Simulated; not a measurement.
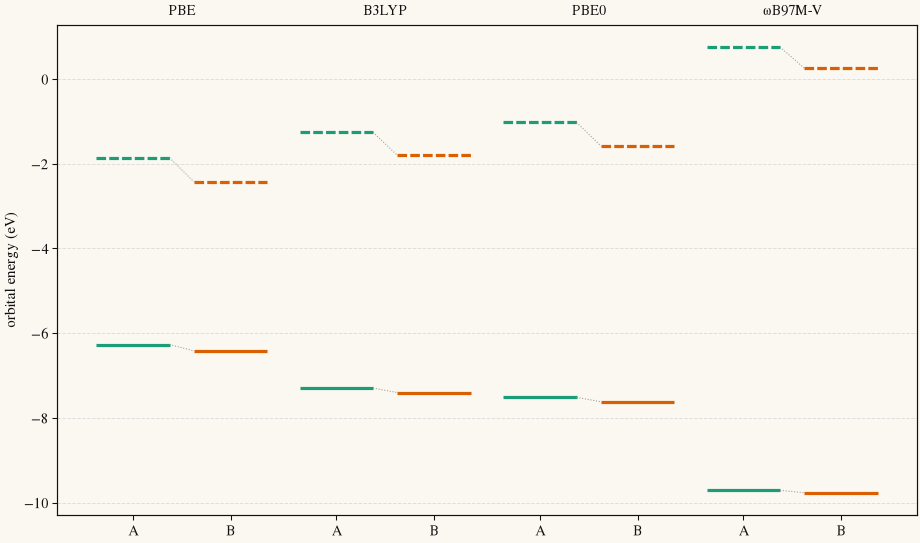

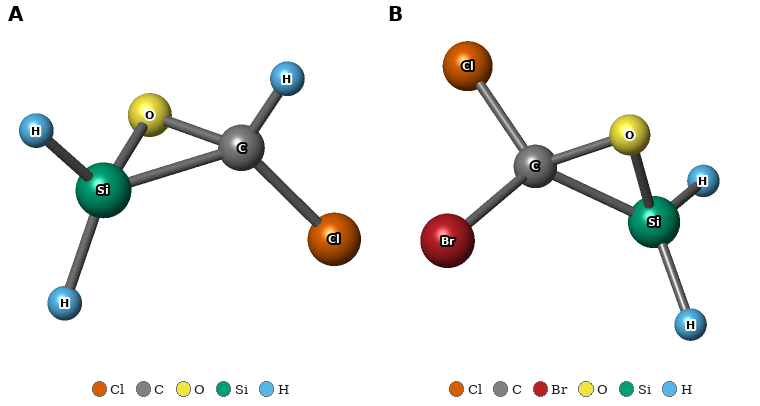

One change: A, CH₃ClOSi (SMILES Cl[C@H]1O[SiH2]1), becomes B, CH₂BrClOSi (SMILES Cl[C@]1(Br)O[SiH2]1). H on C is replaced by Br. HOMO (solid) and LUMO (dashed) computed in def2-TZVPP at PBE0-D4/def2-TZVP geometries, both minima by their frequencies, gas phase. Empty levels above zero depend strongly on the basis.

Q: What does the change do to HOMO and LUMO?

A: PBE: the HOMO falls by 0.15 eV, the LUMO falls by 0.57 eV, and the separation goes from 4.41 to 3.99 eV. B3LYP: the HOMO falls by 0.11 eV, the LUMO falls by 0.55 eV, and the separation goes from 6.04 to 5.60 eV. PBE0: the HOMO falls by 0.10 eV, the LUMO falls by 0.56 eV, and the separation goes from 6.49 to 6.04 eV. ωB97M-V: the HOMO falls by 0.06 eV, the LUMO falls by 0.50 eV, and the separation goes from 10.46 to 10.02 eV.

Q: Do the functionals agree on the effect?

A: They agree on the direction for both levels; the HOMO shift lies between −0.15 and −0.06 eV and the LUMO shift between −0.57 and −0.50 eV, while the separations themselves differ by up to 6.1 eV between functionals.
